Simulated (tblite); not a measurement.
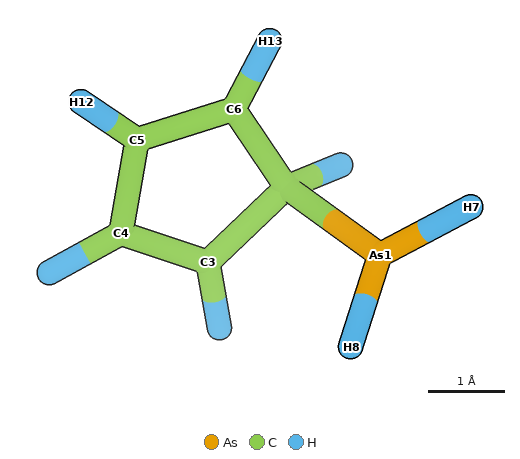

*The input geometry (stick view, seen at a tilt; atoms are numbered from 1 in the order of the input).*

Bond lengths as drawn: As–C 2.08 Å, As–H 1.49 to 1.50 Å, C–C 1.35 to 1.48 Å and C–H 1.08 to 1.09 Å.

Run report: C₅H₇As, saddle-point search

The run: saddle-point search of C₅H₇As. Method and program: GFN2-xTB saddle search (eigenvector following) and harmonic vibrations, gas phase (tblite 0.8.0).

Input file:
```
{"job": {"xc": "GFN2-xTB", "basis": "xTB", "kind": "saddle"}, "charge": 0, "multiplicity": 1}
As     1.132297     1.736501     0.018601
C      0.358390     0.010393    -0.855342
C      0.760725    -1.081708     0.027466
C     -0.315944    -1.475881     0.748845
C     -1.453816    -0.689596     0.378954
C     -1.088157     0.165501    -0.605067
H      0.958989     3.136088    -0.496009
H      1.628659     1.792844     1.417663
H      0.747112     0.075316    -1.867830
H      1.751558    -1.500470     0.049677
H     -0.339412    -2.266733     1.478349
H     -2.426699    -0.775595     0.829776
H     -1.713701     0.873340    -1.125082
```

The first line tells a small driver script what to run in tblite; the rest is the geometry in Å.

Run on 1 CPU thread, shared host.

Run as:
```bash
OMP_NUM_THREADS=1 python <driver script> task.json out
```

Log:
```
step      E/eV     max force
  0    -448.95687   4.5930
  1    -449.40087   4.5134
  2    -449.94378   3.6130
  3    -450.40789   2.3801
  4    -450.74635   1.4719
  5    -450.91653   1.0918
  6    -451.05093   0.8310
  7    -451.15193   0.6087
  8    -451.23048   0.4160
  9    -451.28677   0.2452
 10    -451.31561   0.1363
 11    -451.31805   0.0599
 12    -451.31148   0.0855
 13    -451.30540   0.0709
 14    -451.29638   0.1721
 15    -451.30199   0.0421
 16    -451.29801   0.0376
 17    -451.29251   0.1033
 18    -451.29588   0.0313
 19    -451.29307   0.0377
 20    -451.29068   0.0438
 21    -451.28881   0.0287
 22    -451.28678   0.0676
 23    -451.28797   0.0172
 24    -451.28699   0.0229
 25    -451.28633   0.0277
 26    -451.28600   0.0170
 27    -451.28595   0.0148
 28    -451.28595   0.0010
lowest wavenumbers (cm-1): -146.0 116.7 187.4 340.2 538.7 613.9
```

Trajectory as extended XYZ (Å, eV, eV/Å), 8 of the 12 frames kept, from step=0 to step=28:
```
13
Properties=species:S:1:pos:R:3:forces:R:3 step=0 energy=-448.95687
As    1.1323    1.7365    0.0186    4.1610  -0.5710  -1.8590
C     0.3584    0.0104   -0.8553   -1.1930   0.2330   0.5910
C     0.7607   -1.0817    0.0275    0.0030  -0.0100   0.0050
C    -0.3159   -1.4759    0.7488   -0.0200   0.0000   0.0090
C    -1.4538   -0.6896    0.3790   -0.0110   0.0120  -0.0100
C    -1.0882    0.1655   -0.6051    0.0020   0.0020  -0.0020
H     0.9590    3.1361   -0.4960   -1.4830   0.0880   0.7660
H     1.6287    1.7928    1.4177   -1.4940   0.2360   0.5130
H     0.7471    0.0753   -1.8678    0.0000   0.0060   0.0040
H     1.7516   -1.5005    0.0497    0.0120  -0.0060  -0.0160
H    -0.3394   -2.2667    1.4783    0.0180   0.0130   0.0140
H    -2.4267   -0.7756    0.8298   -0.0090  -0.0040  -0.0140
H    -1.7137    0.8733   -1.1251    0.0140   0.0010  -0.0010
13
Properties=species:S:1:pos:R:3:forces:R:3 step=5 energy=-450.91653
As    1.4925    1.7480   -0.2105    0.8980   0.4070  -0.4230
C     0.3911    0.0882   -0.7684    0.1100   0.1200  -0.0540
C     0.7599   -1.0735    0.0743    0.0490   0.1170  -0.0340
C    -0.3269   -1.4828    0.7546    0.0290   0.0670   0.0220
C    -1.4543   -0.6658    0.3772    0.0090   0.0630  -0.0190
C    -1.0586    0.2143   -0.5633   -0.0210   0.1710   0.0720
H     0.6497    3.0870   -0.3416   -0.1360  -1.0350   0.3200
H     1.5405    1.7639    1.3045   -0.6520  -0.0640  -0.1680
H     0.7434    0.0017   -1.8074   -0.2410   0.0010   0.1210
H     1.7325   -1.5373    0.0599    0.0260   0.1110   0.0960
H    -0.3595   -2.3059    1.4489   -0.0870   0.0600  -0.0070
H    -2.4487   -0.7557    0.7839    0.0720  -0.0980  -0.0520
H    -1.6615    0.9178   -1.1121   -0.0550   0.0800   0.1260
13
Properties=species:S:1:pos:R:3:forces:R:3 step=7 energy=-451.15193
As    1.5329    1.7446   -0.2378    0.4550   0.2100  -0.2090
C     0.4119    0.1089   -0.7716    0.0730   0.0420  -0.0530
C     0.7703   -1.0560    0.0746    0.0330   0.0770  -0.0160
C    -0.3171   -1.4518    0.7607    0.0240   0.0390   0.0060
C    -1.4410   -0.6361    0.3739    0.0100   0.0440  -0.0130
C    -1.0406    0.2468   -0.5605    0.0030   0.1150   0.0510
H     0.5527    2.9266   -0.2731   -0.0790  -0.5940   0.1070
H     1.5180    1.7143    1.2695   -0.4170  -0.1300  -0.0980
H     0.7259   -0.0011   -1.8184   -0.1520  -0.0180   0.0650
H     1.7420   -1.5218    0.0697    0.0390   0.1080   0.0890
H    -0.3646   -2.2651    1.4653   -0.0350   0.0410  -0.0150
H    -2.4382   -0.7437    0.7675    0.0480  -0.0440  -0.0380
H    -1.6521    0.9345   -1.1199   -0.0030   0.1100   0.1230
13
Properties=species:S:1:pos:R:3:forces:R:3 step=12 energy=-451.31148
As    1.4969    1.7335   -0.2480   -0.0470   0.0180   0.0580
C     0.4532    0.0983   -0.8509    0.0050  -0.0020   0.0020
C     0.8027   -1.0251    0.0507    0.0030  -0.0030  -0.0060
C    -0.2783   -1.3578    0.7778   -0.0020  -0.0050  -0.0020
C    -1.3923   -0.5417    0.3686    0.0060   0.0010   0.0010
C    -0.9905    0.2947   -0.6047   -0.0010  -0.0040   0.0130
H     0.2943    2.6266   -0.0927    0.0680  -0.0330  -0.0400
H     1.4075    1.4060    1.2146   -0.0350   0.0280  -0.0330
H     0.7235   -0.0536   -1.8991   -0.0010   0.0060   0.0040
H     1.7877   -1.4592    0.1033   -0.0040  -0.0050  -0.0090
H    -0.3327   -2.1138    1.5417    0.0010  -0.0040  -0.0100
H    -2.3830   -0.6194    0.7813    0.0020  -0.0010   0.0070
H    -1.5889    1.0117   -1.1425    0.0040   0.0040   0.0150
13
Properties=species:S:1:pos:R:3:forces:R:3 step=15 energy=-451.30199
As    1.4817    1.7492   -0.2687    0.0160   0.0060  -0.0190
C     0.4481    0.1002   -0.8559    0.0030  -0.0030   0.0050
C     0.7992   -1.0102    0.0604    0.0030  -0.0080  -0.0030
C    -0.2841   -1.3437    0.7832   -0.0020  -0.0070  -0.0010
C    -1.4020   -0.5420    0.3559    0.0040  -0.0020   0.0060
C    -0.9997    0.2874   -0.6229    0.0050   0.0040   0.0080
H     0.2723    2.5948   -0.0033   -0.0020   0.0160  -0.0290
H     1.5046    1.3826    1.1828   -0.0330   0.0020   0.0260
H     0.7247   -0.0624   -1.9008    0.0010   0.0030   0.0010
H     1.7881   -1.4336    0.1255   -0.0030  -0.0100  -0.0070
H    -0.3375   -2.0909    1.5557   -0.0010  -0.0090  -0.0080
H    -2.3952   -0.6243    0.7615    0.0020   0.0010   0.0070
H    -1.6003    0.9929   -1.1732    0.0070   0.0060   0.0140
13
Properties=species:S:1:pos:R:3:forces:R:3 step=20 energy=-451.29068
As    1.4436    1.7892   -0.3100   -0.0200  -0.0010   0.0390
C     0.4466    0.1017   -0.8576    0.0020   0.0000   0.0010
C     0.7946   -0.9910    0.0804    0.0000  -0.0020  -0.0030
C    -0.2963   -1.3279    0.7897    0.0000  -0.0020  -0.0020
C    -1.4154   -0.5415    0.3369    0.0030  -0.0010   0.0020
C    -1.0072    0.2782   -0.6470    0.0020   0.0010   0.0040
H     0.2230    2.5390    0.1412    0.0310  -0.0080  -0.0250
H     1.6635    1.3629    1.1122   -0.0230   0.0140  -0.0200
H     0.7350   -0.0828   -1.8959   -0.0010   0.0030   0.0010
H     1.7856   -1.4063    0.1630   -0.0010  -0.0040  -0.0040
H    -0.3549   -2.0690    1.5677    0.0010  -0.0040  -0.0030
H    -2.4129   -0.6268    0.7313    0.0030   0.0000   0.0030
H    -1.6052    0.9744   -1.2119    0.0030   0.0020   0.0070
13
Properties=species:S:1:pos:R:3:forces:R:3 step=22 energy=-451.28678
As    1.4174    1.8103   -0.3280   -0.0310  -0.0020   0.0600
C     0.4442    0.1031   -0.8598    0.0020   0.0010   0.0000
C     0.7912   -0.9776    0.0918   -0.0010   0.0010  -0.0020
C    -0.3034   -1.3161    0.7946   -0.0010   0.0000  -0.0020
C    -1.4240   -0.5415    0.3250    0.0030  -0.0010   0.0010
C    -1.0133    0.2714   -0.6635    0.0020   0.0000   0.0020
H     0.2049    2.4976    0.2340    0.0420  -0.0180  -0.0240
H     1.7554    1.3512    1.0620   -0.0200   0.0190  -0.0390
H     0.7420   -0.0913   -1.8936    0.0000   0.0020   0.0020
H     1.7840   -1.3863    0.1854   -0.0020  -0.0010  -0.0020
H    -0.3636   -2.0514    1.5779    0.0000  -0.0010  -0.0020
H    -2.4238   -0.6291    0.7129    0.0020   0.0000   0.0020
H    -1.6109    0.9595   -1.2386    0.0020   0.0000   0.0040
13
Properties=species:S:1:pos:R:3:forces:R:3 step=28 energy=-451.28595
As    1.3927    1.8276   -0.3393    0.0000   0.0000  -0.0010
C     0.4420    0.1046   -0.8604    0.0000   0.0000   0.0000
C     0.7880   -0.9662    0.1019    0.0000   0.0000   0.0000
C    -0.3099   -1.3068    0.7985    0.0000   0.0000   0.0000
C    -1.4313   -0.5421    0.3151    0.0000   0.0000   0.0000
C    -1.0183    0.2656   -0.6767    0.0000   0.0000   0.0000
H     0.1984    2.4582    0.3112    0.0000   0.0000   0.0000
H     1.8278    1.3472    1.0124    0.0000   0.0000   0.0010
H     0.7490   -0.0962   -1.8902    0.0000   0.0000   0.0000
H     1.7820   -1.3694    0.2046    0.0000   0.0000   0.0000
H    -0.3718   -2.0377    1.5857    0.0000   0.0000   0.0000
H    -2.4332   -0.6321    0.6971    0.0000   0.0000   0.0000
H    -1.6153    0.9473   -1.2599    0.0000   0.0000   0.0000
```

Summary:

| quantity | value |
| --- | --- |
| outcome | converged |
| total energy | −451.2860 eV |
| point group | Cs |
| wall time | 3.4 s |
| peak memory | 0.19 GiB |

Hardware: one thread of Intel Xeon Platinum 8581C. The machine was shared with other jobs.
